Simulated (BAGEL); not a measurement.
**BPH3Cl (SMILES PBCl): RI-MP2/def2-SVP (DKH2, density fitting with qzvpp-jkfit, cc-pvdz-ri for correlation)**

What is the energy change on altering one bond length of BPH3Cl at RI-MP2/def2-SVP (DKH2, density fitting with qzvpp-jkfit, cc-pvdz-ri for correlation)? 

The calculation is run with BAGEL 1.2.2.

2 further runs of the same task are left out: 2 set aside as unsound or not needed.

### 1 The structure to begin with

BPH3Cl: 6 atoms, total charge 0, spin state singlet. SMILES: `PBCl`. The shape is that of a GFN2-xTB optimisation. This is one conformer, not always the lowest.

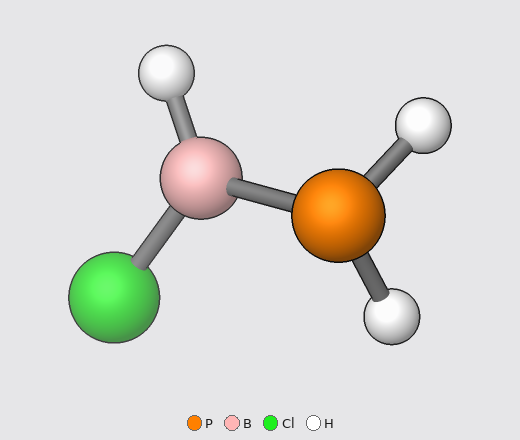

Viewed from a chosen angle; phosphorus orange, boron pink, chlorine green, hydrogen white.

### 2 A single-point energy at RI-MP2/def2-SVP (DKH2, density fitting with qzvpp-jkfit, cc-pvdz-ri for correlation)

input.json

```json
{ "bagel" : [

{
  "title" : "molecule",
  "basis" : "svp",
  "df_basis" : "qzvpp-jkfit",
  "angstrom" : true,
  "dkh" : true,
  "geometry" : [
    { "atom" : "P", "xyz" : [   -0.377850,    0.516840,   -0.948490 ] },
    { "atom" : "B", "xyz" : [    0.665420,   -0.279920,    0.403140 ] },
    { "atom" : "Cl", "xyz" : [    0.669800,   -1.964800,    0.589550 ] },
    { "atom" : "H", "xyz" : [   -1.530850,   -0.233270,   -0.840970 ] },
    { "atom" : "H", "xyz" : [   -0.846400,    1.603250,   -0.239160 ] },
    { "atom" : "H", "xyz" : [    1.419880,    0.357890,    1.035930 ] }
  ]
},
{
  "title" : "hf"
},
{
  "title" : "mp2",
  "ncore" : 11,
  "aux_basis" : "cc-pvdz-ri"
}

]}
```

Launch:

```bash
$ BAGEL_NUM_THREADS=1 BAGEL input.json > input.out
```

Standard output:

```text
* using 1 threads per process

  ===============================================================
  ===============================================================

  *** Geometry ***

  { "atom" : "P", "xyz" : [     -0.714033,      0.976686,     -1.792386 ] },
  { "atom" : "B", "xyz" : [      1.257462,     -0.528972,      0.761824 ] },
  { "atom" : "Cl", "xyz" : [      1.265739,     -3.712934,      1.114088 ] },
  { "atom" : "H", "xyz" : [     -2.892887,     -0.440816,     -1.589203 ] },
  { "atom" : "H", "xyz" : [     -1.599464,      3.029703,     -0.451947 ] },
  { "atom" : "H", "xyz" : [      2.683184,      0.676314,      1.957624 ] },

  Number of auxiliary basis functions:      385

  Since a DF basis is specified, we compute 2- and 3-index integrals:
    o Being stored without compression. Storage requirement is 0.013 GB

  Number of basis functions:       65
  Number of electrons      :       40

    * METHOD: MOLECULE                             0.13

  *** RHF ***

  === Nuclear Repulsion ===
   119.2759256126

      * DIIS with orbital gradients will be used.

  === RHF iteration (svp) ===
      0       -828.32768315          0.00878518           0.03
      1       -828.37063762          0.00289885           0.03
      2       -828.37525346          0.00093795           0.03
      3       -828.37581387          0.00021294           0.03
      4       -828.37585547          0.00008258           0.03
      5       -828.37586244          0.00002614           0.03
      6       -828.37586324          0.00000861           0.03
      7       -828.37586333          0.00000306           0.03
      8       -828.37586334          0.00000106           0.03
      9       -828.37586334          0.00000033           0.03
     10       -828.37586334          0.00000011           0.03
     11       -828.37586334          0.00000004           0.03
     12       -828.37586334          0.00000002           0.03
     13       -828.37586334          0.00000001           0.03
    * SCF iteration converged.

    * Permanent dipole moment:
           (    0.179004,    -0.204141,    -0.253536) a.u.

    * METHOD: HF                                   0.56

  *** RHF ***

  === Nuclear Repulsion ===
   119.2759256126

      * DIIS with orbital gradients will be used.

  === RHF iteration (svp) ===
      0       -828.37586334          0.00000000           0.03
    * SCF iteration converged.

    * Permanent dipole moment:
           (    0.179004,    -0.204141,    -0.253535) a.u.

  === DF-MP2 calculation ===

    * freezing 11 orbitals
  Number of auxiliary basis functions:      250

  Since a DF basis is specified, we compute 2- and 3-index integrals:
    o Being stored without compression. Storage requirement is 0.008 GB

  Number of basis functions:       65
  Number of electrons      :       40

    * 3-index integral transformation done
    * assembly done

      MP2 correlation energy:   -0.3404760830      0.06

      MP2 total energy:       -828.7163394266

    * METHOD: MP2                                  0.17

  ===============================================================
```

Run time: 0.99 s. Hardware: 1 thread of Arm Neoverse V1, shared host; peak memory 0.14 GiB.

### 3 The distorted shape at the same level

input.json

```json
{ "bagel" : [

{
  "title" : "molecule",
  "basis" : "svp",
  "df_basis" : "qzvpp-jkfit",
  "angstrom" : true,
  "dkh" : true,
  "geometry" : [
    { "atom" : "P", "xyz" : [   -0.453272,    0.453079,   -1.011749 ] },
    { "atom" : "B", "xyz" : [    0.589998,   -0.343681,    0.339881 ] },
    { "atom" : "Cl", "xyz" : [    0.594378,   -2.028561,    0.526291 ] },
    { "atom" : "H", "xyz" : [   -1.606272,   -0.297031,   -0.904229 ] },
    { "atom" : "H", "xyz" : [   -0.921822,    1.539489,   -0.302419 ] },
    { "atom" : "H", "xyz" : [    1.419880,    0.357890,    1.035930 ] }
  ]
},
{
  "title" : "hf"
},
{
  "title" : "mp2",
  "ncore" : 11,
  "aux_basis" : "cc-pvdz-ri"
}

]}
```

Launch:

```bash
$ BAGEL_NUM_THREADS=1 BAGEL input.json > input.out
```

Standard output:

```text
* using 1 threads per process

  ===============================================================
  ===============================================================

  *** Geometry ***

  { "atom" : "P", "xyz" : [     -0.856560,      0.856195,     -1.911929 ] },
  { "atom" : "B", "xyz" : [      1.114935,     -0.649463,      0.642282 ] },
  { "atom" : "Cl", "xyz" : [      1.123212,     -3.833425,      0.994546 ] },
  { "atom" : "H", "xyz" : [     -3.035414,     -0.561307,     -1.708745 ] },
  { "atom" : "H", "xyz" : [     -1.741991,      2.909213,     -0.571489 ] },
  { "atom" : "H", "xyz" : [      2.683184,      0.676314,      1.957624 ] },

  Number of auxiliary basis functions:      385

  Since a DF basis is specified, we compute 2- and 3-index integrals:
    o Being stored without compression. Storage requirement is 0.013 GB

  Number of basis functions:       65
  Number of electrons      :       40

    * METHOD: MOLECULE                             0.12

  *** RHF ***

  === Nuclear Repulsion ===
   118.8286259757

      * DIIS with orbital gradients will be used.

  === RHF iteration (svp) ===
      0       -828.32478714          0.00852903           0.03
      1       -828.36716636          0.00280030           0.03
      2       -828.37178851          0.00085762           0.03
      3       -828.37229550          0.00019123           0.03
      4       -828.37233237          0.00006755           0.03
      5       -828.37233725          0.00002347           0.03
      6       -828.37233786          0.00000809           0.03
      7       -828.37233794          0.00000296           0.03
      8       -828.37233795          0.00000101           0.03
      9       -828.37233795          0.00000032           0.03
     10       -828.37233795          0.00000010           0.03
     11       -828.37233795          0.00000004           0.03
     12       -828.37233795          0.00000002           0.03
     13       -828.37233795          0.00000001           0.03
    * SCF iteration converged.

    * Permanent dipole moment:
           (    0.229379,    -0.163382,    -0.210773) a.u.

    * METHOD: HF                                   0.56

  *** RHF ***

  === Nuclear Repulsion ===
   118.8286259757

      * DIIS with orbital gradients will be used.

  === RHF iteration (svp) ===
      0       -828.37233795          0.00000000           0.03
    * SCF iteration converged.

    * Permanent dipole moment:
           (    0.229379,    -0.163382,    -0.210773) a.u.

  === DF-MP2 calculation ===

    * freezing 11 orbitals
  Number of auxiliary basis functions:      250

  Since a DF basis is specified, we compute 2- and 3-index integrals:
    o Being stored without compression. Storage requirement is 0.008 GB

  Number of basis functions:       65
  Number of electrons      :       40

    * 3-index integral transformation done
    * assembly done

      MP2 correlation energy:   -0.3412839523      0.06

      MP2 total energy:       -828.7136219000

    * METHOD: MP2                                  0.17

  ===============================================================
```

Wall time 0.98 s (1 thread of Arm Neoverse V1, shared host); peak memory 0.14 GiB.

### 4 Results

Level: RI-MP2/def2-SVP (DKH2, density fitting with qzvpp-jkfit, cc-pvdz-ri for correlation), 11 core orbitals frozen.

| quantity | value |
| --- | --- |
| first shape: total energy | -828.71634 Eh |
| first shape: correlation energy (11 core orbitals frozen) | -340.5 mEh |
| distorted shape: total energy | -828.71362 Eh |
| distorted shape: correlation energy (11 core orbitals frozen) | -341.3 mEh |
| energy change with the B2–H6 bond stretched from 1.173 to 1.290 Å | 0.074 eV |

What this shows: With the B2–H6 bond stretched from 1.173 to 1.290 Å the energy rises by 0.07 eV (7.1 kJ/mol). The first shape isn't relaxed at this level, so the change isn't measured from a minimum.
